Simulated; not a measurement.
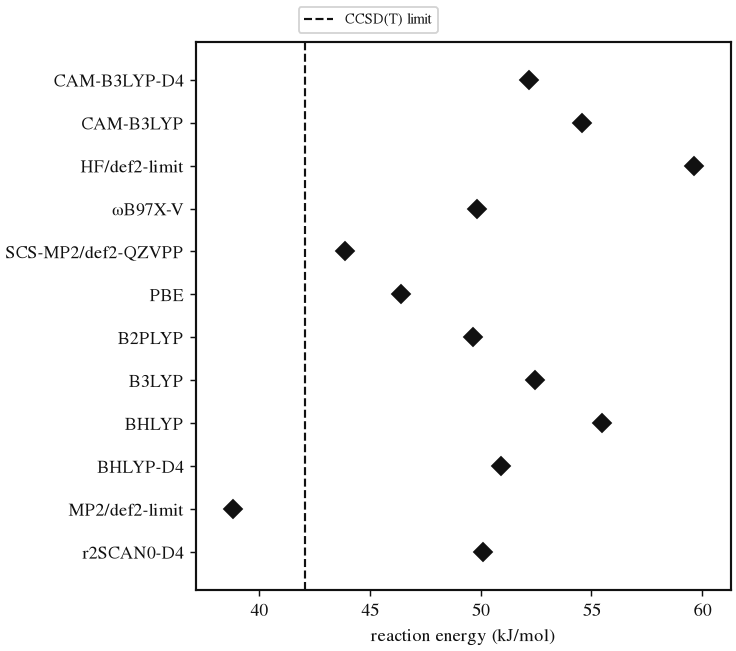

Electronic reaction energy of BNH₂ClF (NB(F)Cl) + H₂Te ([TeH2]) → BNH₃TeF (NB(F)[TeH]) + HCl (Cl) (SMILES in brackets) at several levels (functionals in def2-TZVPP unless a basis is named), isolated molecules at PBE0-D4 triple-zeta geometries, minima by their frequencies, no zero-point or thermal terms. The line is frozen-core CCSD(T) at the basis limit (MP2 extrapolated from triple and quadruple zeta, plus CCSD(T) less MP2 in a smaller set). B2PLYP holds a correlation term that converges slowly with the basis, so part of the distance to the limit is basis error. No dispersion term is added to CAM-B3LYP, PBE, B2PLYP, B3LYP and BHLYP. The distance of SCS-MP2/def2-QZVPP to the limit includes basis error. Core potentials past Kr. The limit lies 4.1 kJ/mol from CCSD(T)/def2-TZVPP, so the line itself is uncertain by a part of that.

What do zero-point energy and temperature add?

Zero-point change 1.0 kJ/mol; at 298.15 K and 1 bar the CCSD(T) limit plus thermal terms gives an enthalpy of reaction of 44.7 and a free energy of 47.0 kJ/mol (harmonic PBE0-D4 modes, ideal gas).

Give the values.

```csv
level,kJ/mol,less CCSD(T) limit
CAM-B3LYP-D4,52.2,10.1
CAM-B3LYP,54.6,12.5
HF/def2-limit,59.6,17.5
ωB97X-V,49.8,7.8
SCS-MP2/def2-QZVPP,43.9,1.8
PBE,46.4,4.3
B2PLYP,49.7,7.6
B3LYP,52.5,10.4
BHLYP,55.5,13.4
BHLYP-D4,50.9,8.8
MP2/def2-limit,38.8,−3.3
r2SCAN0-D4,50.1,8.0
CCSD(T) limit,42.1,0.0
```

Caveats: outer-core shells are correlated without core-valence functions, which makes the correlated values less sure; spin-orbit coupling is left out, and with Te it can shift these values.
